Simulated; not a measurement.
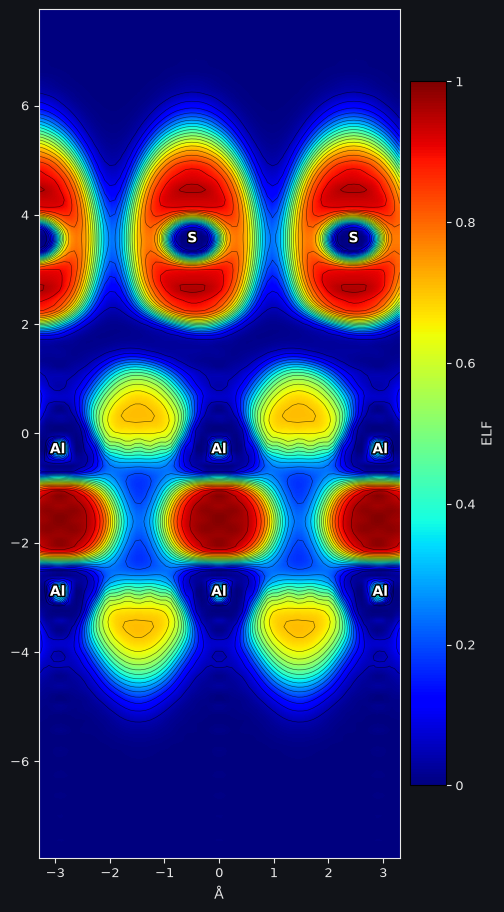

Al₂SO₂ (slab). Electron localisation function on the (010) plane of the calculation cell, a cut from vacuum to vacuum.

Not relaxed (largest force 0.7 eV/Å); PAW files of the earlier set (soft_1); spin-polarised.

Level of theory: DFT PBE+D3(BJ), scalar-relativistic, plane waves, PAW.

In a PAW calculation such maps are meaningful between the atoms, not at the nuclei.

Q: What does the map show?

A: The section cuts through Al and S sites. Atoms just off the plane (O, 0.9 Å away) can leave unmarked features too. S–S (2.95 Å): the ELF peaks at about 0.80 in the valence shell of S, 0.8 Å from its nucleus, and drops to about 0.25 between the two atoms.

The PBE+D3(BJ) relaxation behind this (5 atoms in its input) took 3.5 min (wall time) on one thread of Intel Xeon Platinum 8488C (Sapphire Rapids), with a peak memory of 0.53 GiB. The host was shared, and the program was a development build.
